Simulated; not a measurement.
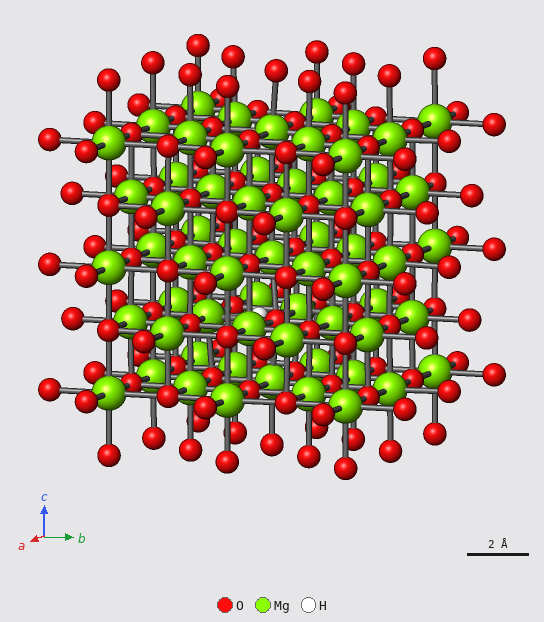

Figure 1. The structure as given in the input (ball-and-stick view of the cell of the calculation, seen slightly off an axis; bonded neighbours outside the cell are drawn too). An atom can appear more than once, as a periodic image.

Single-point calculation of Mg32O32H (part 1 of 2)

Mg32O32H (defect cell, 65 atoms in the cell), computed with DFT, HSE06, PAW, plane waves (unnamed code).

**Output**
```
Pseudopotentials: kind: paw
Functional definition: HSE06
  parameter a = 0.25
  parameter omega = 0.11/bohr
  exchange = pbe_x - a*pbe_x_sr(omega) + a*exact_x_sr(omega)
  correlation = pbe_c
Crystal: 65 atoms, lattice volume = 598.823 Å³
Basis set: ecut = 420 eV, 11753 PW (Γ), exchange–correlation on 120×120×120 points (8 copies of the dense FFT grid, shifted against one another)
Bands: 322, of which v1, the nominal top of the filled ones, is band 257 counted from 1 (256 counted from 0)
Symmetry: 1 space group operations
k-points: 1
Non-local potential: O, projectors of the file, l = 0: 2, l = 1: 2, l = 2: 1
Non-local potential: Mg, projectors of the file, l = 0: 3, l = 1: 2, l = 2: 1
Non-local potential: H, projectors of the file, l = 0: 2, l = 1: 1
PAW form: soft (Blöchl's): semilocal exchange-correlation on the pseudo side does not see the compensation charge
PAW frozen core: O, regenerated for the run's functional, and the local potential with it (the file was generated under x = pbe(κ = 0.804, μ = 0.2195149727645171), c = pbe(β = 0.06672455060314922))
PAW frozen core: Mg, regenerated for the run's functional, and the local potential with it (the file was generated under x = pbe(κ = 0.804, μ = 0.2195149727645171), c = pbe(β = 0.06672455060314922))
PAW one-centre angular grid: O, 110 points (default); XC on 96 Gauss nodes
PAW one-centre angular grid: Mg, 110 points (default); XC on 96 Gauss nodes
PAW one-centre angular grid: H, 110 points (default); XC on 64 Gauss nodes
Initial density: superposition of atomic densities (chi_scale 0.1, normalization cell, long waves kept (reshape's long-wave potential 0.05 eV rms))
Starting moments: Σ|m| = 0.999 μB on 9 of 65 sites
Initial wavefunctions: pseudopotential atomic-orbital guess
Functional: x = pbe(κ = 0.804, μ = 0.2195149727645171), c = pbe(β = 0.06672455060314922), warm-up for x = pbe(κ = 0.804, μ = 0.2195149727645171) + 0.25 (exact − pbe) at short range (hse, ω = 0.20786987370883472 Å⁻¹), c = pbe(β = 0.06672455060314922); HSE06 as pw.x's `hse` composes it (authors' and Libxc's form: `xc: wpbeh`)
iter 1 solved again at ethr=3.35e-3 eV; its pass at ethr=1.00e-1 eV (dr2=1.72e1 eV) is discarded
SCF iter   1: F=—  HF=-79824.512185 eV  |F-HF|=—  |Δ(HF+E_count)|=         —  Δρ=3.81e-2 (↑3.55e-2 ↓3.81e-2)  dr2=1.67e1  dr2_m=3.95e-1  M=1.000 μB ∫|m|=1.043 μB  β_m=0.30  ethr=3.35e-3  ⟨swp⟩=11.0  Hψ=3644  notcnv=0
preconditioner: auto → none  [insulator: Δε(μ)=0.226 eV  Ē_g=15.717 eV  σ=0.010 eV  W_gap=1.00  n_scr=178 (ndim 8)  ℏωp=24.3 eV  f_vac=0.000  D(μ)=0.00/eV (n_scr^D=0)]
SCF iter   2: F=—  HF=-79822.743638 eV  |F-HF|=—  |Δ(HF+E_count)|=    1.77e0  Δρ=2.45e-2 (↑2.33e-2 ↓2.45e-2)  dr2=6.96e0  dr2_m=1.99e-1  M=1.000 μB ∫|m|=1.046 μB  β_m=0.30  ethr=3.26e-3  ⟨swp⟩=3.5  Hψ=1293  notcnv=0
iter 3 solved again at ethr=3.63e-5 eV; its pass at ethr=1.36e-3 eV (dr2=1.86e-1 eV) is discarded
SCF iter   3: F=—  HF=-79823.476182 eV  |F-HF|=—  |Δ(HF+E_count)|=   7.33e-1  Δρ=6.35e-3 (↑5.96e-3 ↓6.35e-3)  dr2=1.83e-1  dr2_m=1.04e-1  M=1.000 μB ∫|m|=1.048 μB  β_m=0.30  ethr=3.63e-5  ⟨swp⟩=14.0  Hψ=3387  notcnv=3  defer=16
SCF iter   4: F=—  HF=-79823.575071 eV  |F-HF|=—  |Δ(HF+E_count)|=   9.89e-2  Δρ=4.34e-3 (↑4.34e-3 ↓4.17e-3)  dr2=6.80e-2  dr2_m=5.63e-2  M=1.000 μB ∫|m|=1.054 μB  β_m=0.30  ethr=3.57e-5  ⟨swp⟩=10.5  Hψ=1453  notcnv=0
SCF iter   5: F=—  HF=-79823.626155 eV  |F-HF|=—  |Δ(HF+E_count)|=   5.11e-2  Δρ=2.43e-3 (↑2.43e-3 ↓2.43e-3)  dr2=2.33e-3  dr2_m=3.16e-2  M=1.000 μB ∫|m|=1.059 μB  β_m=0.30  ethr=1.33e-5  ⟨swp⟩=5.0  Hψ=1860  notcnv=0
SCF iter   6: F=—  HF=-79823.639874 eV  |F-HF|=—  |Δ(HF+E_count)|=   1.37e-2  Δρ=1.80e-3 (↑1.80e-3 ↓1.75e-3)  dr2=4.59e-4  dr2_m=1.71e-2  M=1.000 μB ∫|m|=1.063 μB  β_m=0.30  ethr=4.54e-7  ⟨swp⟩=8.5  Hψ=1755  notcnv=0
SCF iter   7: F=—  HF=-79823.647209 eV  |F-HF|=—  |Δ(HF+E_count)|=   7.34e-3  Δρ=1.31e-3 (↑1.31e-3 ↓1.31e-3)  dr2=8.13e-5  dr2_m=9.38e-3  M=1.000 μB ∫|m|=1.066 μB  β_m=0.30  ethr=8.95e-8  ⟨swp⟩=4.5  Hψ=1503  notcnv=0
Mixer restart at iter 7: flushing history
spin-set hold released at iteration 7 (site moments contracting): the magnetisation degrees of freedom join the quasi-Newton model from the next iteration; the mixer history was flushed
SCF iter   8: F=—  HF=-79823.651233 eV  |F-HF|=—  |Δ(HF+E_count)|=   4.02e-3  Δρ=9.74e-4 (↑9.74e-4 ↓9.71e-4)  dr2=5.61e-5  dr2_m=5.15e-3  M=1.000 μB ∫|m|=1.068 μB  β_m=0.65  ethr=1.58e-8  ⟨swp⟩=4.5  Hψ=1688  notcnv=0
SCF iter   9: F=-79823.656590 eV  HF=-79823.656616 eV  |F-HF|=2.60e-5  |Δ(HF+E_count)|=   5.38e-3  Δρ=8.83e-5 (↑7.18e-5 ↓8.83e-5)  dr2=5.59e-5  dr2_m=1.87e-5  M=1.000 μB ∫|m|=1.076 μB  ethr=1.09e-8  ⟨swp⟩=6.5  Hψ=2167  notcnv=0
SCF 1 stopped early in 9 iterations: F = -79823.656590 eV  dr2 = 5.59e-5
  greatest PAW one-centre occupation: 1.000 electrons in one spin orbital (limit 2), on the Mg atom at site 54 (counted from 0), in its partial waves of l = 0
Initial density: handed on by an earlier stage of this run
Starting moments: Σ|m| = 0.999 μB on 9 of 65 sites; this step starts from the density that it was given
Initial wavefunctions: those handed on with the density
Functional: x = pbe(κ = 0.804, μ = 0.2195149727645171) + 0.25 (exact − pbe) at short range (hse, ω = 0.20786987370883472 Å⁻¹), c = pbe(β = 0.06672455060314922); HSE06 as pw.x's `hse` composes it (authors' and Libxc's form: `xc: wpbeh`)
Exchange kernel: α = 0.2500, screened, ω = 0.2079 Å⁻¹, Wigner–Seitz truncation, v(0) = 811.1727 eV·Å³, q-mesh 1×1×1, nearest image of the exchange supercell L = 8.43 Å, pair-density grid 45×45×45, without the augmentation charges, whose exchange is taken in its separable form (sized by the pseudopotential files, 60×60×60 at the most)
Frozen-core exchange: fock
SCF iter   1: F=—  HF=-79830.517829 eV  |F-HF|=—  |Δ(HF+E_count)|=         —  Δρ=3.99e-3 (↑3.92e-3 ↓3.99e-3)  dr2=1.88e-1  dr2_m=1.73e-3  M=1.000 μB ∫|m|=1.109 μB  β_m=0.30  ethr=1.09e-7  ⟨swp⟩=9.0  Hψ=3332  notcnv=0
preconditioner: auto → none  [insulator: Δε(μ)=3.008 eV  Ē_g=18.335 eV  σ=0.010 eV  W_gap=1.00  n_scr=178 (ndim 8)  ℏωp=24.3 eV  f_vac=0.000  D(μ)=0.00/eV (n_scr^D=0)]
SCF iter   2: F=—  HF=-79830.589155 eV  |F-HF|=—  |Δ(HF+E_count)|=   7.13e-2  Δρ=3.04e-3 (↑2.99e-3 ↓3.04e-3)  dr2=9.51e-2  dr2_m=1.47e-3  M=1.000 μB ∫|m|=1.107 μB  β_m=0.54  ethr=1.09e-7  ⟨swp⟩=6.0  Hψ=2572  notcnv=0
SCF iter   3: F=—  HF=-79830.551557 eV  |F-HF|=—  |Δ(HF+E_count)|=   3.76e-2  Δρ=7.25e-4 (↑6.94e-4 ↓7.25e-4)  dr2=6.33e-3  dr2_m=1.43e-4  M=1.000 μB ∫|m|=1.112 μB  β_m=0.58  ethr=1.09e-7  ⟨swp⟩=6.0  Hψ=2444  notcnv=0
SCF iter   4: F=—  HF=-79830.549390 eV  |F-HF|=—  |Δ(HF+E_count)|=   2.17e-3  Δρ=2.26e-4 (↑2.26e-4 ↓2.02e-4)  dr2=1.11e-3  dr2_m=3.82e-5  M=1.000 μB ∫|m|=1.111 μB  β_m=0.53  ethr=1.09e-7  ⟨swp⟩=5.0  Hψ=2184  notcnv=0
SCF iter   5: F=—  HF=-79830.549045 eV  |F-HF|=—  |Δ(HF+E_count)|=   3.45e-4  Δρ=9.35e-5 (↑9.35e-5 ↓8.74e-5)  dr2=1.64e-4  dr2_m=1.10e-5  M=1.000 μB ∫|m|=1.112 μB  β_m=0.64  ethr=1.09e-7  ⟨swp⟩=6.0  Hψ=1272  notcnv=0
SCF iter   6: F=-79830.549001 eV  HF=-79830.549010 eV  |F-HF|=8.63e-6  |Δ(HF+E_count)|=   3.51e-5  Δρ=3.54e-5 (↑3.54e-5 ↓2.93e-5)  dr2=1.07e-5  dr2_m=1.81e-6  M=1.000 μB ∫|m|=1.112 μB  ethr=3.18e-8  ⟨swp⟩=5.5  Hψ=1422  notcnv=0
SCF 2 stopped early in 6 iterations: F = -79830.549001 eV  dr2 = 1.07e-5
  Residual-converged pass: ⟨swp⟩=4.0  Hψ=1776  notcnv=0  max |occ|·‖R‖ = 5.9e-6 eV (tolerance 6.7e-6 eV)  dr2=1.07e-5  dr2_m=1.81e-6  dr2_onsite=1.65e-6  max |Δocc| = 0.0e0
hybrid outer 1: dexx = +1.179e-1 eV, tail = 5.85e-4 eV
SCF iter   1: F=—  HF=-79830.547245 eV  |F-HF|=—  |Δ(HF+E_count)|=         —  Δρ=2.10e-5 (↑2.05e-5 ↓2.10e-5)  dr2=2.93e-6  dr2_m=9.17e-7  M=1.000 μB ∫|m|=1.112 μB  β_m=0.30  ethr=5.70e-7  ⟨swp⟩=10.0  Hψ=1479  notcnv=0
preconditioner: auto → none  [insulator: Δε(μ)=3.196 eV  Ē_g=18.332 eV  σ=0.010 eV  W_gap=1.00  n_scr=178 (ndim 8)  ℏωp=24.3 eV  f_vac=0.000  D(μ)=0.00/eV (n_scr^D=0)]
SCF iter   2: F=—  HF=-79830.547254 eV  |F-HF|=—  |Δ(HF+E_count)|=   9.39e-6  Δρ=1.64e-5 (↑1.55e-5 ↓1.64e-5)  dr2=1.55e-6  dr2_m=6.20e-7  M=1.000 μB ∫|m|=1.113 μB  β_m=0.44  ethr=5.38e-10  ⟨swp⟩=6.0  Hψ=2427  notcnv=0
SCF iter   3: F=—  HF=-79830.547254 eV  |F-HF|=—  |Δ(HF+E_count)|=   1.70e-8  Δρ=8.13e-6 (↑8.13e-6 ↓7.30e-6)  dr2=1.91e-7  dr2_m=2.23e-7  M=1.000 μB ∫|m|=1.113 μB  β_m=0.48  ethr=2.97e-10  ⟨swp⟩=8.5  Hψ=1745  notcnv=0  defer=4
SCF iter   4: F=—  HF=-79830.547254 eV  |F-HF|=—  |Δ(HF+E_count)|=   2.36e-7  Δρ=4.26e-6 (↑4.26e-6 ↓4.19e-6)  dr2=1.40e-7  dr2_m=5.41e-8  M=1.000 μB ∫|m|=1.113 μB  β_m=0.74  ethr=3.43e-11  ⟨swp⟩=7.5  Hψ=1874  notcnv=0  defer=8
SCF iter   5: F=—  HF=-79830.547254 eV  |F-HF|=—  |Δ(HF+E_count)|=   1.21e-8  Δρ=1.92e-6 (↑1.92e-6 ↓1.46e-6)  dr2=4.80e-8  dr2_m=2.42e-9  M=1.000 μB ∫|m|=1.113 μB  β_m=0.65  ethr=2.69e-11  ⟨swp⟩=6.5  Hψ=1534  notcnv=0  defer=9
SCF iter   6: F=—  HF=-79830.547254 eV  |F-HF|=—  |Δ(HF+E_count)|=   1.48e-8  Δρ=9.74e-7 (↑7.54e-7 ↓9.74e-7)  dr2=1.21e-8  dr2_m=7.78e-10  M=1.000 μB ∫|m|=1.113 μB  β_m=0.68  ethr=9.07e-12  ⟨swp⟩=7.0  Hψ=1398  notcnv=0  defer=12
SCF iter   7: F=-79830.547254 eV  HF=-79830.547254 eV  |F-HF|=4.37e-11  |Δ(HF+E_count)|=   4.16e-9  Δρ=2.00e-7 (↑2.00e-7 ↓1.28e-7)  dr2=1.33e-10  dr2_m=1.07e-10  M=1.000 μB ∫|m|=1.113 μB  ethr=5.43e-12 (applied; sched 2.32e-12)  ⟨swp⟩=6.5  Hψ=1276  notcnv=0  defer=14
SCF 3 converged in 7 iterations: F = -79830.547254 eV  dr2 = 1.33e-10
  Residual-converged pass: ⟨swp⟩=3.0  Hψ=1599  notcnv=0  max |occ|·‖R‖ = 2.5e-7 eV (tolerance 2.7e-7 eV)  dr2=1.77e-10  dr2_m=1.09e-10  dr2_onsite=3.40e-11  max |Δocc| = 0.0e0
```

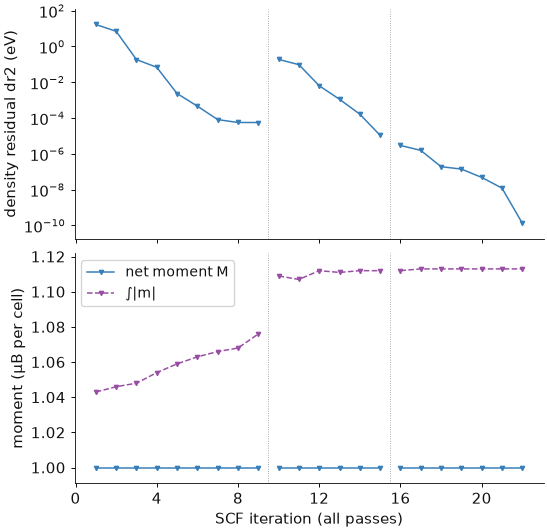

Figure 2. Convergence of the self-consistent field: density residual dr2 and magnetic moment against the SCF iteration. The run starts with a semilocal functional; after that each stretch between dotted lines is one SCF of the hybrid functional between two exact rebuilds of the exchange operator by the outer loop. Early passes are stopped at a loose threshold. The passes take 9, 6 and 7 iterations. The net moment stays at 1.0 μB per cell.

```
hybrid outer 2: dexx = +2.628e-6 eV, tail = 7.79e-8 eV, Δε = 1.31e-3 eV (about 2.90e-5 eV left of the loop's levels), ΔF = 2.13e-3 eV/Å (tail 2.83e-4)
NSCF: frozen V_eff on 1 k-points
this state was not tested for a lower state beside it, because the functional holds exact exchange (a hybrid, or Hartree-Fock), whose exchange loop this test does not read (fock_operator); the stability check (scf.self_checks: high) cannot read this state: a pseudopotential is PAW: the check reads norm-conserving sets alone
hybrid SCF converged: 2 outer / 13 inner (+9 warm-up), last move |dexx| = 2.63e-6 eV, tail = 7.79e-8 eV
Magnetization: 1.0000 μB (257.0000 up, 256.0000 down)
Absolute magnetization: 1.1118 μB (∫|ρ↑−ρ↓|, with the PAW one-centre terms)
Spin contamination: 0.0044 ħ² per cell (⟨S²⟩ above its minimum at these occupations)
Per-site moments (μB) at R_I (Å): [(0.00045618473174736734, 0.8644066951047155), (0.00015516363693827433, 0.8644656372893678), (0.009001766152411213, 0.8668601962611372), (0.008571931815333562, 0.8668184808312722), (3.090755289682482e-5, 0.8674277580863969), (9.042050604541266e-5, 0.867365257722942), (0.00035986382006831434, 0.8579135517718164), (0.0008950242615540096, 0.857756806000337), (0.00043
Free energy (F): -79830.547254 eV
Harris-Foulkes:  -79830.547254 eV  (|F-HF|=4.37e-11)
Internal energy: -79830.547254 eV  (E = F + TS)
E sigma→0 (E₀):  -79830.547254 eV
Fermi energy:    11.661512 eV
--- Per-component energies (eV) ---
  E_band       = -10872.752203
  E_kinetic    = 8239.930548
  E_local      = -51371.605300  (includes V_loc(G=0)·N_el)
  E_nonlocal   = 4517.486339
  E_hartree    = 17810.646353
  E_xc         = -2724.863785
  E_vxc        = -3459.950363  (∫ρ·V_xc dr)
  E_exx        = -2290.118387  (= α·E_x^exact, valence–valence)
  E_paw        = -12768.810625  (= ΣΔE_a)
  E_vpaw       = 160.249340  (= ΣTr[D̂ρ^β])
  E_aug_tail   = 0.078552  (compensation charges beyond the density's cutoff)
  E_ewald      = -41241.321608
  E_core_change = -1.969312  (= ΣΔE_core)
  E_smearing   = -0.000000  (= −TS)
  E_closure    = -0.000030  (closes the sum)
  Σ components = -79830.547254   (vs F -79830.547254, Δ=0.00e0)
--- Forces (eV/Å), atoms counted from 1 ---
  atom   1  O      0.00422742    -0.00791084    -0.01128653
  atom   2  O      0.00003395    -0.01144281     0.00852634
  atom   3  O     -0.00183572    -0.00511040     0.01391866
  atom   4  O      0.00325134     0.00079412    -0.01556367
  atom   5  O     -0.00584425     0.00001139    -0.00778760
  atom   6  O     -0.00204189     0.00451375     0.00514129
  atom   7  O      0.00434614     0.00419101    -0.00963907
  atom   8  O      0.00006507     0.00036608     0.00777222
  atom   9  O     -0.00838629     0.00350871    -0.01497080
  atom  10  O     -0.01223088    -0.00139790     0.01204633
  atom  11  O     -0.00188257    -0.00263409    -0.00878774
  atom  12  O      0.00310684     0.00232669     0.00618064
  atom  13  O     -0.00569183    -0.00048776     0.01550807
  atom  14  O      0.00005648     0.00380449    -0.01730264
  atom  15  O      0.00600187     0.00639313    -0.01465345
  atom  16  O      0.00214370     0.00275981     0.01265703
  atom  17  O     -0.01387855    -0.01603731     0.00236080
  atom  18  O     -0.00152241     0.00163468    -0.00124720
  atom  19  O      0.02949688     0.01896969     0.00011421
  atom  20  O      0.00259010    -0.00135042     0.00470036
  atom  21  O      0.00872751     0.03184010    -0.00089582
  atom  22  O      0.00249954     0.00157832     0.00477590
  atom  23  O      0.00522114     0.03987904     0.00294916
  atom  24  O     -0.00168267    -0.00042678    -0.00127771
  atom  25  O     -0.05558620    -0.04807033    -0.00024201
  atom  26  O      0.00320945     0.00605725     0.00217030
  atom  27  O     -0.01482087    -0.01295676     0.00253183
  atom  28  O      0.00232576    -0.00561735    -0.00168583
  atom  29  O     -0.01901830    -0.00628883     0.00262343
  atom  30  O     -0.00517577    -0.00081657    -0.00180271
  atom  31  O      0.01714244     0.01559835    -0.00107451
  atom  32  O     -0.00265091     0.00182204     0.00361487
  atom  33  Mg     0.00225994     0.00194360     0.00220508
  atom  34  Mg     0.00058399     0.00002994    -0.00231637
  atom  35  Mg    -0.00508028    -0.00337632    -0.00863758
  atom  36  Mg    -0.00520265    -0.00189630     0.00739173
  atom  37  Mg    -0.00258070    -0.00696134    -0.01215713
  atom  38  Mg    -0.00161964    -0.00642566     0.01216488
  atom  39  Mg     0.01537449     0.01153267    -0.00103512
  atom  40  Mg     0.01512498     0.01103397    -0.00086863
  atom  41  Mg    -0.01666368    -0.01923274     0.02010691
  atom  42  Mg    -0.01568976    -0.01806577    -0.01921719
  atom  43  Mg    -0.00241472     0.00549841    -0.00161500
  atom  44  Mg    -0.00366358     0.00406662     0.00138866
  atom  45  Mg     0.00682494    -0.00290514    -0.00627694
  atom  46  Mg     0.00540536    -0.00281335     0.00587673
  atom  47  Mg     0.00288552     0.00334707     0.00180774
  atom  48  Mg     0.00341009     0.00321411    -0.00219874
  atom  49  Mg    -0.02840693     0.05072654    -0.00036924
```

Cost: the HSE06 single point behind this (65 atoms in its input) needed 44 s of wall time on one NVIDIA H100 GPU, with 4 threads of AMD EPYC 7R13. Command: `dft run in.yaml --threads 4 --pin off --max-ram 58900MiB --runs-dir r --events-out ev --progress --plain --backend cuda --devices 0, --max-vram 37GiB`. The host was shared, and the unnamed code was a development build.
